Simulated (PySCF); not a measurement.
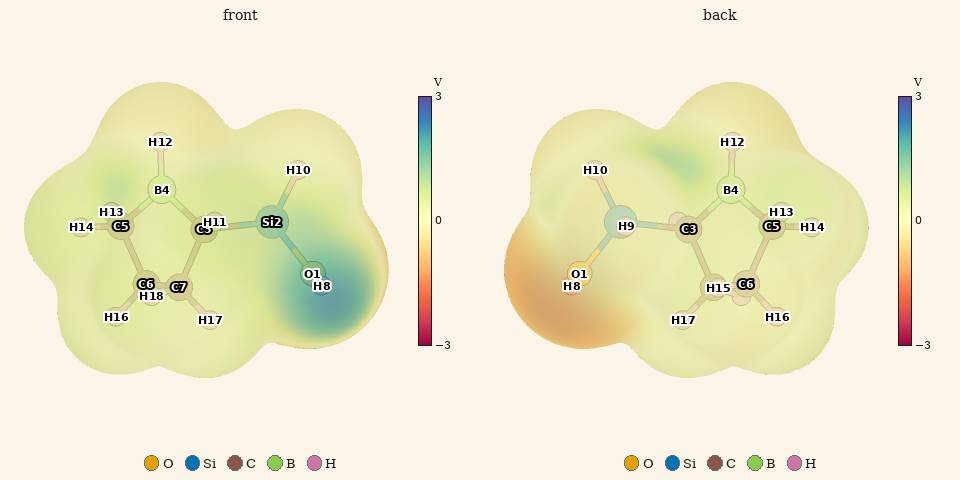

*C$_{4}$H$_{11}$BOSi. The electrostatic potential painted on the density surface at 0.001 e/bohr³, seen from the front and from behind; the colour scale runs from red (negative) to blue (positive).*

Geometry: GFN2-xTB.

All numbers below come from PySCF, wB97X-D/def2-SVPD, SCF density, gas phase.

Input file:

```
{"job": {"kind": "uv", "xc": "wB97X-D", "basis": "def2-SVPD", "nstates": 8, "ntriplets": 3}, "charge": 0, "multiplicity": 1}
O      2.850013     0.451283    -0.640809
Si     1.754929     0.724699     0.533102
C      0.404594    -0.639252     0.532600
B     -0.798020    -0.105459     1.358343
C     -1.927904     0.280732     0.328128
C     -1.252496     0.178216    -1.048847
C     -0.156660    -0.874011    -0.881444
H      3.276422    -0.393972    -0.754185
H      1.285599     2.048810     0.149899
H      2.403518     0.718111     1.848906
H      0.892055    -1.538793     0.919413
H     -0.860134    -0.012583     2.521121
H     -2.407968     1.249120     0.473883
H     -2.729395    -0.462252     0.395165
H     -0.793102     1.136476    -1.299077
H     -1.950638    -0.079884    -1.846644
H      0.597208    -0.800404    -1.668033
H     -0.596782    -1.874520    -0.933178
```

Launched as:

```sh
OMP_NUM_THREADS=1 python probes_run.py task.json out
```

Which sites attract a positive test charge, and which a negative one?

A positive charge is drawn to the negative regions and a negative charge to the positive ones. The most negative region (about −1.2 V) lies over O1, the most positive (about +2.1 V) over H8. O1 is a likely acceptor of a hydrogen bond.

Time and hardware: the TDDFT wB97X-D/def2-SVPD run behind this (18 atoms in its input) took 1.9 min (wall time) on one thread of Arm Neoverse N1, with a peak memory of 1 GiB. The host was shared with other jobs.
